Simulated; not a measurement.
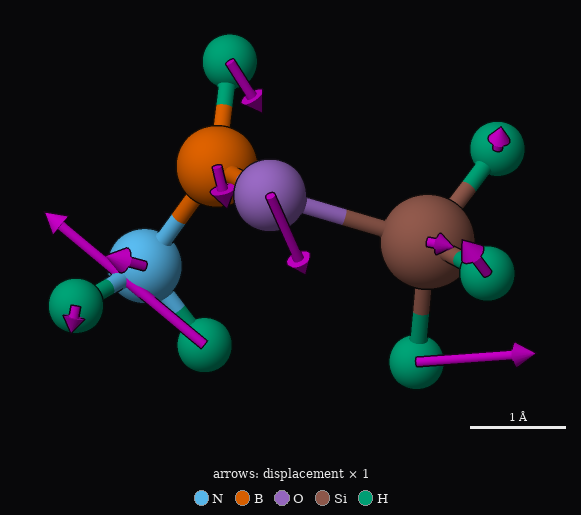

A relaxation of BSiNH$_{6}$O. The starting structure is drawn; purple arrows show the displacements, at their true length. The two geometries are superimposed by the best rigid fit.

A ball-and-stick model, seen at a tilt.

The run was meant to prepare an end point of a later path (inversion) calculation, from a guessed geometry; whether the relaxed structure still is that end point isn't judged here.

Level of theory: RKS PBE0-D4/6-31G*.

The input:
```yaml
crystal:
  periodic: [false, false, false]
  atoms:
    - { symbol: "N", position_ang: [-1.4549, 0.9823, -0.4343] }
    - { symbol: B, position_ang: [-0.1203, 0.9667, 0.1759] }
    - { symbol: O, position_ang: [0.146, -0.0122, 1.2046] }
    - { symbol: Si, position_ang: [0.9078, -1.3665, 0.3944] }
    - { symbol: H, position_ang: [-1.63937, 0.06203, -0.93997] }
    - { symbol: H, position_ang: [-2.19602, 0.96195, 0.39991] }
    - { symbol: H, position_ang: [0.7327, 1.7611, -0.1352] }
    - { symbol: H, position_ang: [1.1995, -2.4024, 1.3753] }
    - { symbol: H, position_ang: [-0.1464, -1.9026, -0.5111] }
    - { symbol: H, position_ang: [2.0671, -0.9976, -0.2915] }
basis:
  gaussian: { orbitals: "6-31G*" }
hamiltonian:
  xc: pbe0
  dispersion: d4
relax:
  f_tol: 0.015
  max_steps: 40
output:
  orbitals: {}
```

Command:
```bash
dft run input.yaml --threads 1 --pin off --max-ram 2048MiB --backend cpu --events-out ev --progress --plain --runs-dir out
```

### Atoms of which element are displaced furthest, and by how much?

Hydrogen: up to 2.22 Å, against 1.13 Å for oxygen.

### Describe the change and its energy.

H5 moves most after the best rigid fit: 2.22 Å. By element the largest moves are H 2.22 Å, O 1.13 Å, B 0.52 Å, N 0.51 Å, Si 0.31 Å. Near-neighbour distances that change, for instance: N1–H6 1.116 → 1.009 Å, O3–Si4 1.752 → 1.656 Å, Si4–H10 1.397 → 1.491 Å, B2–O3 1.445 → 1.375 Å. Among the angles between lasting bonds that change: B2–O3–Si4 105.9° → 130.0°, B2–N1–H6 107.0° → 122.6°, B2–N1–H5 110.2° → 122.8°. Among other motions, groups turn about B2–O3 by about 85°, O3–Si4 by about 55°. The energy falls by 1.872 eV in 22 accepted moves (24 points after the start). Largest force component: 2.8 eV/Å at the start, 0.012 eV/Å at the end. The line search rejected the trial steps at points 13, 15 of the run, counted from 0. The forces were under the threshold at step 16 (counted from 0), but the run went on from there.

Timing: the PBE0-D4/6-31G* relaxation behind this (10 atoms in its input) took 93 s of wall time on one thread (processor not recorded). The program was a development build.
